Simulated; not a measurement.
## Run report: CdF₂, single-point calculation

- system: CdF₂ (Fm-3m, 3 atoms in the cell)
- method: DFT r2SCAN, scalar-relativistic, plane waves, PAW, no spin polarisation

The structure was made by a generator, so it may or may not be a known phase. Figures and captions count atoms from 1; the log counts them from 0 in places.

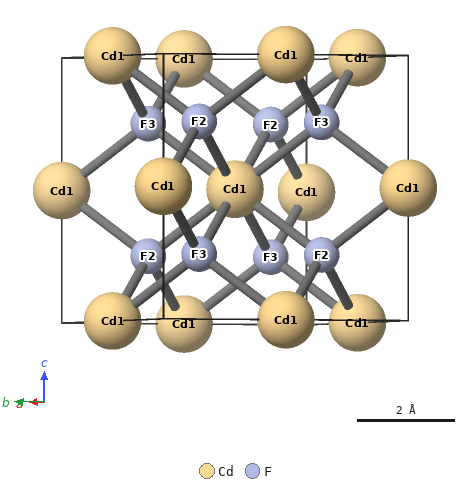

**Figure 1.** The structure (ball-and-stick view of the cell 4 times as large as that of the calculation, set on its symmetry axes, seen at an oblique angle; atoms are numbered from 1 in the order of the input). An atom can appear more than once, as a periodic image.

### Results in brief

- outcome: converged
- space group (tolerance 0.01 Å): Fm-3m (225)
- electrons treated: 34
- free energy: −9889.3436 eV
- Fermi energy: 6.926 eV
- gap on the k-point mesh: 3.60 eV
- gap on the band path: 3.60 eV
- hardware: 1 thread of Intel Xeon @ 2.70GHz, 189 GiB of memory available, shared host
- wall time: 4.3 s
- peak memory: 0.4 GiB

### The input
```yaml
crystal:
  lattice:
    - [0.0, 2.7406778771, 2.7406778771]
    - [2.7406778771, 0.0, 2.7406778771]
    - [2.7406778771, 2.7406778771, 0.0]
  atoms:
    - { symbol: Cd, position: [0.5, 0.5, 0.5] }
    - { symbol: F, position: [0.25, 0.25, 0.25] }
    - { symbol: F, position: [0.75, 0.75, 0.75] }
basis:
  ecutwfc: 500
kpoints:
  mp_grid: { grid: [8, 8, 8] }
  band_path: { path: [VBM, CBM], npoints: 2 }
hamiltonian:
  xc: r2scan
scf:
  occupations: { method: gaussian, width: 0.02 }
output:
  forces: false
  stress: false
  eigenvalues: true
checkpoint:
  read: start.run
  write: ck
  compress: false
  write_wavefunctions: false
  write_every: 100000
```

Launch command:
```bash
dft run input.yaml --threads 1 --pin off --max-ram 2560MiB --backend cpu --events-out ev --progress --plain --runs-dir out
```

### Log
```
Engine: dft, x86_64-unknown-linux-gnu
Pseudopotentials: kind: paw
Pseudopotential: Cd, paw, valence charge 20, recommended cutoff 500 eV (meta_gga), Cd.paw
Pseudopotential: F, paw, valence charge 7, recommended cutoff 500 eV (meta_gga), F.paw
Functional definition: r2SCAN
  parameter k0 = 0.174
  parameter k1 = 0.065
  parameter a1 = 4.9479
  exchange = r2scan_x(k0 = k0, k1 = k1, a1 = a1)
  correlation = r2scan_c
Crystal: 3 atoms, lattice volume = 41.172 Å³
Basis set: ecut = 500 eV, 1037 PW (Γ), exchange–correlation on 120×120×120 points (64 copies of the dense FFT grid, shifted against one another)
Bands: 21, of which v1, the nominal top of the filled ones, is band 17 counted from 1 (16 counted from 0)
Symmetry: 48 space group operations
Space group: Fm-3m (ITA 225), of the structure as read, at distance tolerance 3.5e-5 Å
k-points: 29 of 512
Non-local potential: Cd, projectors of the file, l = 0: 3, l = 1: 2, l = 2: 2, l = 3: 1
Non-local potential: F, projectors of the file, l = 0: 2, l = 1: 2, l = 2: 1
PAW form: soft (Blöchl's): semilocal exchange-correlation on the pseudo side does not see the compensation charge
PAW frozen core: Cd, regenerated for the run's functional (the file was generated under x = pbe(κ = 0.804, μ = 0.2195149727645171), c = pbe(β = 0.06672455060314922))
PAW frozen core: F, regenerated for the run's functional (the file was generated under x = pbe(κ = 0.804, μ = 0.2195149727645171), c = pbe(β = 0.06672455060314922))
PAW one-centre angular grid: Cd, 590 points (default); XC on 160 Gauss nodes
PAW one-centre angular grid: F, 302 points (default); XC on 160 Gauss nodes
Initial density: read from a saved state, or passed on in memory by an earlier SCF of this step, an earlier step, the calling program or the single point that the run made first
Stability of the state it starts from, as read at its close in the unpolarized treatment: not read negative (Ritz values of 1 − χ₀K, real part plus size of imaginary part, from 0.83 to 1.1, by its mixing steps under the symmetry group of the SCF that read it)
Initial wavefunctions: pseudopotential atomic-orbital guess
Functional: x = r2scan, c = r2scan; τ floored in thin density (d = 2e-4 eV/Å³)
iter 1 solved again at ethr=1.42e-8 eV; its pass at ethr=3.10e-3 eV (dr2=4.81e-6 eV) is discarded
SCF iter   1: F=—  HF=-9889.343571 eV  |F-HF|=—  |Δ(HF+E_count)|=         —  Δρ=5.37e-6  dr2=8.95e-9  dr2_τ=6.37e-10  ethr=1.42e-8  ⟨swp⟩=3.0  Hψ=4248  notcnv=0
preconditioner: auto → none  [insulator: Δε(μ)=3.604 eV  Ē_g=17.177 eV  σ=0.020 eV  W_gap=1.00  n_scr=14 (ndim 8)  ℏωp=29.5 eV  f_vac=0.148  D(μ)=0.00/eV (n_scr^D=0)  ε∞_Penn≈4.0]
SCF iter   2: F=-9889.343571 eV  HF=-9889.343571 eV  |F-HF|=8.66e-10  |Δ(HF+E_count)|=   3.83e-9  Δρ=3.03e-6  dr2=1.59e-9  dr2_τ=4.31e-10  ethr=2.63e-11  ⟨swp⟩=4.0  Hψ=1646  notcnv=0
SCF 1 converged in 2 iterations: F = -9889.343571 eV  dr2 = 1.59e-9
  greatest PAW one-centre occupation: 1.003 electrons in one spin orbital (limit 2), on the Cd atom at site 0 (counted from 0), in its partial waves of l = 1
NSCF: frozen V_eff on 16 k-points
NSCF: frozen V_eff on 16 k-points
NSCF: frozen V_eff on 16 k-points
NSCF: frozen V_eff on 6 k-points
NSCF: frozen V_eff on 2 k-points
NSCF: frozen V_eff on 5 k-points
NSCF: frozen V_eff on 5 k-points
NSCF: frozen V_eff on 5 k-points
NSCF: frozen V_eff on 5 k-points
NSCF: frozen V_eff on 3 k-points
SCF converged after 2 iterations
Free energy (F): -9889.343571 eV
Harris-Foulkes:  -9889.343571 eV  (|F-HF|=8.66e-10)
Internal energy: -9889.343571 eV  (E = F + TS)
E sigma→0 (E₀):  -9889.343571 eV
Fermi energy:    6.925734 eV
--- Per-component energies (eV) ---
  E_band       = -544.291622
  E_kinetic    = 920.586124
  E_local      = -4344.478478  (includes V_loc(G=0)·N_el)
  E_nonlocal   = 183.884734
  E_hartree    = 1921.540857
  E_xc         = -325.486880
  E_vxc        = -475.571665  (∫ρ·V_xc dr)
  E_paw        = -4515.523059  (= ΣΔE_a)
  E_vpaw       = -705.529721  (= ΣTr[D̂ρ^β])
  E_aug_tail   = 0.002219  (compensation charges beyond the density's cutoff)
  E_vtau       = 33.732832  (kinetic-family band-sum trace: ∫τ·v_τ [+ j·A + Jᵃ·Aᵃ] dr)
  E_ewald      = -3729.241534
  E_core_change = -0.627554  (= ΣΔE_core)
  E_smearing   = -0.000000  (= −TS)
  E_closure    = 0.000000  (closes the sum)
  Σ components = -9889.343571   (vs F -9889.343571, Δ=0.00e0)
--- Band table (eV; the first three rows and the last of 29) ---
  k-point 0: bands = ["-95.9320", "-56.1307", "-56.1307", "-56.1307", "-16.5313", "-15.6037", "-0.3868", "-0.3868", "-0.3868", "0.6070", "0.6070", "4.2611", "4.2611", "4.2611", "4.5484", "4.5484", "4.5484", "8.7278", "18.4951", "18.4951", "18.4951"]
  k-point 1: bands = ["-95.9320", "-56.1309", "-56.1307", "-56.1307", "-16.4898", "-15.6401", "-0.3355", "-0.3355", "-0.2421", "0.5935", "0.5935", "3.8181", "4.1446", "4.1446", "4.4883", "4.5810", "4.5810", "9.2653", "17.6729", "18.7187", "18.7187"]
  k-point 2: bands = ["-95.9320", "-56.1316", "-56.1308", "-56.1308", "-16.3768", "-15.7398", "-0.2188", "-0.2188", "0.1420", "0.5840", "0.5840", "3.1620", "3.8763", "3.8763", "4.0430", "4.6317", "4.6317", "10.5148", "16.4027", "19.3009", "19.3009"]
  k-point 28: bands = ["-95.9320", "-56.1319", "-56.1319", "-56.1313", "-16.0308", "-16.0308", "0.1463", "0.4191", "0.4628", "0.5560", "0.5560", "1.8609", "2.6420", "3.7077", "3.7077", "4.6087", "5.1235", "13.6518", "16.8395", "17.3806", "17.3806"]
```

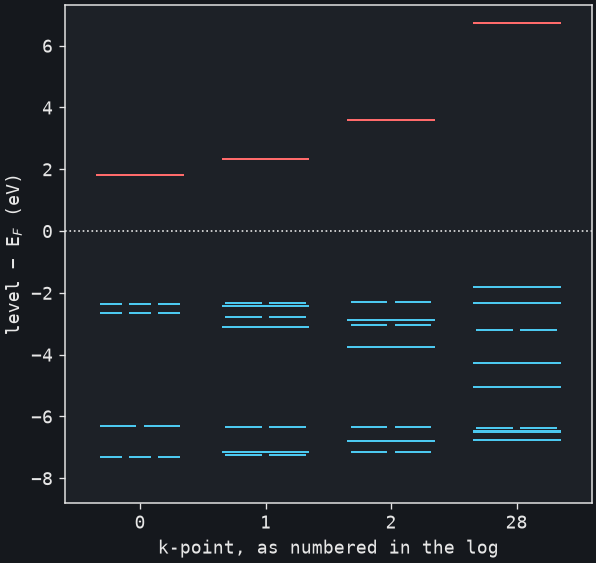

**Figure 2.** Kohn–Sham levels near the Fermi level (dotted) at the few k-points that the log prints; levels within 0.02 eV of each other stand side by side. Among these points the highest filled and lowest empty levels are 3.60 eV apart, which is the gap on the mesh.
